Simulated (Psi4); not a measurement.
## Run report: PH₄ (charge +1), single-point calculation

PH₄ (phosphonium), charge +1, SMILES [PH4+], computed with LCCSD/6-311++G(2d,2p), RHF, DKH2 (Psi4 1.11).

The geometry comes from this level: GFN2-xTB.

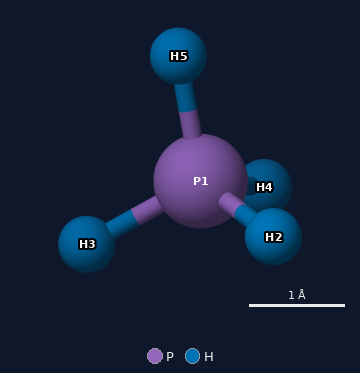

Fig. 1: The input geometry (ball-and-stick view, seen at a tilt; atoms are numbered from 1 in the order of the input). Bond lengths as drawn: H–P 1.38 Å.

**Input (job.json)**
```
{
 "schema_name": "qcschema_input",
 "schema_version": 1,
 "molecule": {
  "schema_name": "qcschema_molecule",
  "schema_version": 2,
  "symbols": ["P", "H", "H", "H", "H"],
  "geometry": [-3.779e-05, 0.0, 9.449e-05, 2.56522763, -0.1158969, 0.39769286, -1.16656573, -1.92005623, 1.30581965, -0.49484368, -0.25275087, -2.53854469, -0.90376152, 2.2887229, 0.83493769],
  "molecular_charge": 1,
  "molecular_multiplicity": 1,
  "fix_com": true,
  "fix_orientation": true
 },
 "driver": "energy",
 "model": {
  "method": "lccsd",
  "basis": "6-311++G(2d,2p)"
 },
 "keywords": {
  "reference": "rhf",
  "scf_type": "disk_df",
  "e_convergence": 0.0001,
  "relativistic": "dkh",
  "dkh_order": 2
 }
}
```

Machine: 1 thread of Intel Xeon @ 2.50GHz (Skylake/Cascade Lake), 160 GiB of memory available, shared host.

Launch command:
```bash
psi4 --qcschema job.json -n 1 --memory 1600MB
```

**Output**
```
Psi4 1.11 release

Relativistic analytic gradients are not implemented yet, re-routing to finite differences.

   => Loading Basis Set <=

    Name: 6-311++G(2D,2P)
    Role: ORBITAL
    Keyword: BASIS

         ---------------------------------------------------------
                                   SCF
                              RHF Reference
                        1 Threads,   1525 MiB Core
         ---------------------------------------------------------

  ==> Geometry <==

    Molecular point group: c1
    Full point group: C1

    Geometry (in Bohr), charge = 1, multiplicity = 1:

       Center              X                  Y                   Z               Mass
    ------------   -----------------  -----------------  -----------------  -----------------
         P           -0.000037790000     0.000000000000     0.000094490000    30.973761998420
         H            2.565227630000    -0.115896900000     0.397692860000     1.007825032230
         H           -1.166565730000    -1.920056230000     1.305819650000     1.007825032230
         H           -0.494843680000    -0.252750870000    -2.538544690000     1.007825032230
         H           -0.903761520000     2.288722900000     0.834937690000     1.007825032230

  Running in c1 symmetry.

  Rotational constants: A =      3.31769  B =      3.31725  C =      3.31684 [cm^-1]
  Rotational constants: A =  99461.86991  B =  99448.58901  C =  99436.45706 [MHz]
  Nuclear repulsion =   24.503795148253730

  Charge       = 1
  Multiplicity = 1
  Electrons    = 18
  Nalpha       = 9
  Nbeta        = 9

  ==> Algorithm <==

  SCF Algorithm Type is DISK_DF.
  DIIS enabled.
  MOM disabled.
  Fractional occupation disabled.
  Guess Type is SAD.
  Energy threshold   = 1.00e-04
  Density threshold  = 1.00e-08
  Integral threshold = 1.00e-12

  ==> Primary Basis <==

  Basis Set: 6-311++G(2D,2P)
    Blend: 6-311++G(2D,2P)
    Number of shells: 39
    Number of basis functions: 75
    Number of Cartesian functions: 77
    Spherical Harmonics?: true
    Max angular momentum: 2

   => Loading Basis Set <=

    Name: (6-311++G(2D,2P) AUX)
    Role: JKFIT
    Keyword: DF_BASIS_SCF

   => Loading Basis Set <=

    Name: (6-311++G(2D,2P) AUX)
    Role: DECON
    Keyword: BASIS_RELATIVISTIC

  ==> Integral Setup <==

  ==> DiskDFJK: Density-Fitted J/K Matrices <==

    J tasked:                  Yes
    K tasked:                  Yes
    wK tasked:                  No
    Integrals threads:           1
    Memory [MiB]:             1144
    Algorithm:                Core
    Integral Cache:           NONE
    Schwarz Cutoff:          1E-12
    Fitting Condition:       1E-10

   => Auxiliary Basis Set <=

  Basis Set: (6-311++G(2D,2P) AUX)
    Blend: AUG-CC-PVTZ-JKFIT
    Number of shells: 98
    Number of basis functions: 330
    Number of Cartesian functions: 400
    Spherical Harmonics?: true
    Max angular momentum: 4

    Computing 2-order Douglas-Kroll-Hess integrals.
    Adding Douglas-Kroll-Hess corrections to the potential integrals.
  Minimum eigenvalue in the overlap matrix is 1.0000238621E-03.
  Reciprocal condition number of the overlap matrix is 1.2074179894E-04.
    Using symmetric orthogonalization.

  ==> Pre-Iterations <==

  SCF Guess: Superposition of Atomic Densities via on-the-fly atomic UHF (no occupation information).

   -------------------------
    Irrep   Nso     Nmo
   -------------------------
     A         75      75
   -------------------------
    Total      75      75
   -------------------------

  ==> Iterations <==

                           Total Energy        Delta E     RMS |[F,P]|

   @DF-RHF iter SAD:  -343.56434256815731   -3.43564e+02   0.00000e+00
   @DF-RHF iter   1:  -343.47731950956199    8.70231e-02   3.66509e-03 DIIS/ADIIS
   @DF-RHF iter   2:  -343.52845197535544   -5.11325e-02   9.38687e-04 DIIS/ADIIS
   @DF-RHF iter   3:  -343.53334713733642   -4.89516e-03   2.96919e-04 DIIS/ADIIS
   @DF-RHF iter   4:  -343.53417690471736   -8.29767e-04   4.31305e-05 DIIS
   @DF-RHF iter   5:  -343.53419067729743   -1.37726e-05   4.54935e-06 DIIS
   @DF-RHF iter   6:  -343.53419076956214   -9.22647e-08   1.01755e-06 DIIS
   @DF-RHF iter   7:  -343.53419077270269   -3.14054e-09   6.00648e-08 DIIS
   @DF-RHF iter   8:  -343.53419077272133   -1.86446e-11   6.64090e-09 DIIS
  Energy and wave function converged.

  ==> Post-Iterations <==

    Orbital Energies [Eh]
    ---------------------

    Doubly Occupied:

       1A    -80.440057     2A     -7.846501     3A     -5.705710
       4A     -5.705709     5A     -5.705709     6A     -1.185472
       7A     -0.843435     8A     -0.843416     9A     -0.843369

    Virtual:

      10A     -0.122770    11A     -0.097392    12A     -0.097366
      13A     -0.097349    14A     -0.067890    15A     -0.067887
      16A     -0.067885    17A      0.007314    18A      0.007328
      19A      0.007336    20A      0.009537    21A      0.056813
      22A      0.160118    23A      0.160140    24A      0.167250
      25A      0.167255    26A      0.167262    27A      0.330039
      28A      0.330061    29A      0.330076    30A      0.364691
      31A      0.539325    32A      0.599779    33A      0.599805
      34A      0.599828    35A      0.649361    36A      0.649401
      37A      0.649409    38A      0.830736    39A      0.830799
      40A      0.830873    41A      0.981242    42A      0.981292
      43A      1.251596    44A      1.271592    45A      1.271673
      46A      1.271736    47A      1.653926    48A      1.654023
      49A      1.654133    50A      1.994212    51A      1.994239
      52A      1.994256    53A      2.082002    54A      2.082125
      55A      2.742366    56A      2.742406    57A      2.742455
      58A      2.873241    59A      3.763242    60A      3.763305
      61A      3.860817    62A      3.860825    63A      3.860841
      64A      3.941432    65A      3.941452    66A      3.941482
      67A      4.001118    68A      4.127628    69A      4.127768
      70A      4.127799    71A      7.358035    72A     14.571330
      73A     14.571418    74A     14.571481    75A    158.013473

    Final Occupation by Irrep:
              A
    DOCC [     9 ]
    NA   [     9 ]
    NB   [     9 ]

  @DF-RHF Final Energy:  -343.53419077272133

   => Energetics <=

    Nuclear Repulsion Energy =             24.5037951482537295
    One-Electron Energy =                -517.8372160164117304
    Two-Electron Energy =                 149.7992300954366556
    Total Energy =                       -343.5341907727213311

Computation Completed

Properties will be evaluated at   0.000000,   0.000000,   0.000000 [a0]

Properties computed using the SCF density matrix

 Multipole Moments:

 ------------------------------------------------------------------------------------
     Multipole            Electronic (a.u.)      Nuclear  (a.u.)        Total (a.u.)
 ------------------------------------------------------------------------------------

 L = 1.  Multiply by 2.5417464519 to convert [e a0] to [Debye]
 Dipole X            :          0.0004490           -0.0005101           -0.0000611
 Dipole Y            :         -0.0000377            0.0000189           -0.0000188
 Dipole Z            :         -0.0012510            0.0013229            0.0000718
 Magnitude           :                                                    0.0000962

 ------------------------------------------------------------------------------------

	total time  =          1 seconds =       0.02 minutes
   => Loading Basis Set <=

    Name: (6-311++G(2D,2P) AUX)
    Role: DECON
    Keyword: BASIS_RELATIVISTIC

 MINTS: Wrapper to libmints.

   Calculation information:
      Number of threads:                 1
      Number of atoms:                   5
      Number of AO shells:              39
      Number of SO shells:              39
      Number of primitives:             58
      Number of atomic orbitals:        77
      Number of basis functions:        75

      Number of irreps:                  1
      Integral cutoff                 1.00e-12
      Number of functions per irrep: [  75 ]

 OEINTS: Overlap, kinetic, potential, dipole, and quadrupole integrals
         stored in file 35.

      Computing two-electron integrals...done
      Computed 3883336 non-zero two-electron integrals.
        Stored in file 33.

        ==> Transform all two-electron integrals <==

	Presorting SO-basis two-electron integrals.
	Sorting File: SO Ints (nn|nn) nbuckets = 1
	Constructing frozen core operators
	Starting first half-transformation.
	Sorting half-transformed integrals.
	First half integral transformation complete.
	Starting second half-transformation.
	Two-electron integral transformation complete.

	total time  =          2 seconds =       0.03 minutes

        **********************************************************
        *                                                        *
        *                   CCSD Integral Sort                   *
        *                                                        *
        **********************************************************

        CC integral sort will use                    223.78 mb

        Number of (ab|cd) temporary files:                2
        Number of (ab|ci) temporary files:                3
        Starting temporary file number:                 270

        Initial sort........done.

        Sort (IJ|KL)........done.
        Sort (IJ|KA) 1/2....done.
        Sort (IJ|KA) 2/2....done.
        Sort (IA|JB)........done.
        Sort (IJ|AB)........done.
        Sort (IA|BC) 1/3....done.
        Sort (IA|BC) 2/3....done.
        Sort (IA|BC) 3/3....done.
        Sort (AB|CD) 1/2....done.
        Sort (AB|CD) 2/2....done.

	total time  =          1 seconds =       0.02 minutes

        *******************************************************
        *                                                     *
        *                       CEPA(0)                       *
        *        Coupled Electron Pair Approximation          *
        *                  (Linearized CCSD)                  *
        *                                                     *
        *                                                     *
        *******************************************************

  ==> Input parameters <==

        Freeze core orbitals?                  no
        Use frozen natural orbitals?           no
        r_convergence:                  1.000e-07
        e_convergence:                  1.000e-04
        Number of DIIS vectors:                 8
        Number of frozen core orbitals:         0
        Number of active occupied orbitals:     9
        Number of active virtual orbitals:     66
        Number of frozen virtual orbitals:      0

  ==> Memory <==

        available memory =                           1525.88 mb
        minimum memory requirements for QCISD =         8.16 mb
        (T) algorithm:                                  5.78 mb (low-memory)
        memory requirements for QCISD(T) =              5.78 mb

  ==> Define tiling <==

        v(ab,cd) diagrams will be evaluated in   1 blocks.
        v(ab,ci) diagrams will be evaluated in   1 blocks over ov2.
        v(ab,ci) diagrams will be evaluated in   1 blocks over ov.

  Allocate cpu memory (    45.46 mb).....done.
  Initialize cpu memory..................done.

  Begin CEPA(0) iterations

   Iter  DIIS          Energy       d(Energy)          |d(T)|     time
      0   0 1   -0.2746421004   -0.2746421004    0.2208336501        0
      1   1 1   -0.2972282062   -0.0225861058    0.0513183478        1
      2   2 1   -0.3068762091   -0.0096480028    0.0195313463        0
      3   3 1   -0.3083954702   -0.0015192611    0.0048348580        0
      4   4 1   -0.3084896849   -0.0000942148    0.0016934932        0
      5   5 1   -0.3085023877   -0.0000127028    0.0004679022        0
      6   6 1   -0.3085033347   -0.0000009470    0.0001010453        0
      7   7 1   -0.3085033756   -0.0000000409    0.0000255434        1
      8   8 1   -0.3085033782   -0.0000000026    0.0000060990        0
      9   8 2   -0.3085033783   -0.0000000002    0.0000012922        0
     10   8 3   -0.3085033783   -0.0000000000    0.0000003452        0
     11   8 4   -0.3085033783   -0.0000000000    0.0000000884        0

  CEPA(0) iterations converged!

  CEPA(0) variational energy:      -0.308503378334
  CEPA(0) transition energy:       -0.308503380663

        OS SCS-MP2 correlation energy:          -0.261927575672
        SS SCS-MP2 correlation energy:          -0.018789706894
        SCS-MP2 correlation energy:             -0.280717282565
      * SCS-MP2 total energy:                 -343.814908055287

        OS MP2 correlation energy:              -0.218272979726
        SS MP2 correlation energy:              -0.056369120681
        MP2 correlation energy:                 -0.274642100408
      * MP2 total energy:                     -343.808832873129

        OS CEPA(0) correlation energy:          -0.250778124666
        SS CEPA(0) correlation energy:          -0.057725255997
        CEPA(0) correlation energy:             -0.308503378334
      * CEPA(0) total energy:                 -343.842694151055

  Total time for CEPA(0) iterations:       1.15 s (user)
                                        0.66 s (system)
                                           2 s (total)

  Time per iteration:                   0.10 s (user)
                                        0.06 s (system)
                                        0.18 s (total)

	total time  =          2 seconds =       0.03 minutes

    Psi4 run time: 0:00:06.93
```

**File result.json**
```
{
 "driver": "energy",
 "model": {
  "method": "lccsd",
  "basis": "6-311++G(2d,2p)"
 },
 "success": true,
 "return_result": -343.8426941510552,
 "properties": {
  "calcinfo_nbasis": 75,
  "calcinfo_nmo": 75,
  "calcinfo_nalpha": 9,
  "calcinfo_nbeta": 9,
  "calcinfo_natom": 5,
  "nuclear_repulsion_energy": 24.50379514825373,
  "return_energy": -343.8426941510552,
  "scf_one_electron_energy": -517.8372160164117,
  "scf_two_electron_energy": 149.79923009543666,
  "scf_dipole_moment": [-6.110078269622177e-05, -1.8828832164301257e-05, 7.182532473539588e-05],
  "scf_total_energy": -343.53419077272133,
  "scf_iterations": 8,
  "mp2_same_spin_correlation_energy": -0.05636912068130157,
  "mp2_opposite_spin_correlation_energy": -0.2182729797263738,
  "mp2_singles_energy": 0.0,
  "mp2_doubles_energy": -0.2746421004076754,
  "mp2_correlation_energy": -0.2746421004076754,
  "mp2_total_energy": -343.808832873129
 }
}
```

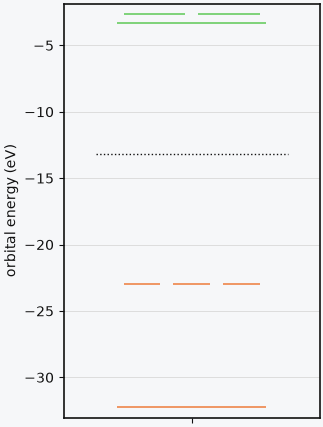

Fig. 2: Orbital energies near the frontier (SCF reference); the dotted line parts filled from empty levels, and levels within 0.02 eV of each other stand side by side. Highest filled −22.95 eV, lowest empty −3.34 eV, 19.61 eV apart.

**Results in brief**

```json
{"quantity": "outcome", "value": "converged"}
{"quantity": "total energy", "value": "−343.842694 hartree"}
{"quantity": "SCF energy", "value": "−343.534191 hartree"}
{"quantity": "MP2 energy", "value": "−343.808833 hartree"}
{"quantity": "correlation energy", "value": "−0.308503 hartree"}
{"quantity": "basis functions", "value": "75"}
{"quantity": "HOMO of the SCF reference", "value": "−22.95 eV"}
{"quantity": "LUMO of the SCF reference", "value": "−3.34 eV"}
{"quantity": "wall time", "value": "8.4 s"}
{"quantity": "peak memory", "value": "0.44 GiB"}
```

**Remarks**

Settings chosen away from the usual ones: e_convergence set to 0.0001.
